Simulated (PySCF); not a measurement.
```xyz
24
charge 0, multiplicity 1
Li   -0.3862    0.3223   -3.1463
F     1.1774   -0.4934   -2.5707
Li   -0.1200   -1.8303   -2.6169
F    -1.5068   -1.2014   -2.9833
Li   -2.2703   -0.1844   -1.6756
F    -1.4686    1.6839   -2.3487
Li   -0.3924    1.8361   -1.0555
F     1.1256    1.5156   -0.5397
Li    1.5222   -0.0127   -0.8421
F     2.1102   -0.9786    0.6209
Li    1.3689   -2.4283    0.3656
F     0.2104   -2.4397   -0.8654
Li   -1.3075   -2.2236    0.1128
F    -2.1361   -0.6152   -0.0340
F    -0.4006   -2.8433    1.5787
Li   -1.5291    0.5977    1.0990
F    -1.3905    2.1893    0.4638
Li    0.2376    1.9383    1.1594
F     1.2284    1.3145    2.4754
Li    1.9203   -0.3067    2.2236
Li    0.0159   -1.7110    2.6375
F    -1.0480   -0.2367    2.3310
Li    0.1564    0.4554    3.6918
F     1.1331   -0.9229    3.7328
```

Geometry: a frame of a GFN2-xTB molecular-dynamics simulation, not a minimum.

Work out the structure from the coordinates.

It has 24 atoms: 12 lithium and 12 fluorine (Li₁₂F₁₂). Coordination, clear cases only: 6 Li trigonal pyramidal; 9 F trigonal pyramidal; 3 Li trigonal planar.

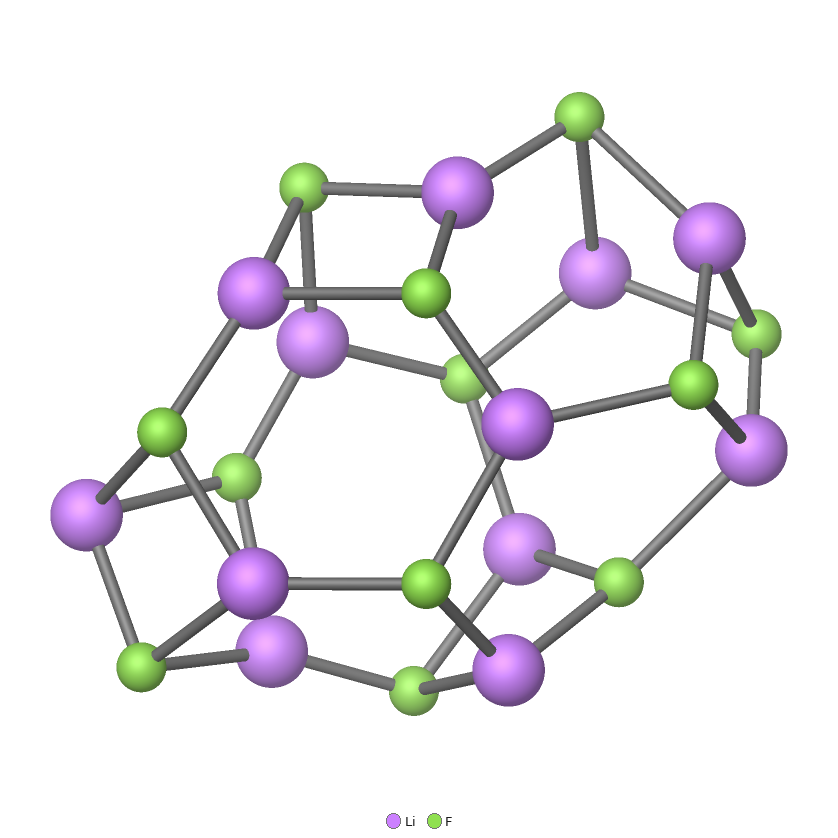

Run time: the calculation behind this (24 atoms in its input) took 30 s (wall time) on one thread of Intel Xeon Platinum 8488C, with a peak memory of 0.61 GiB. The host was shared, so the time is rough.
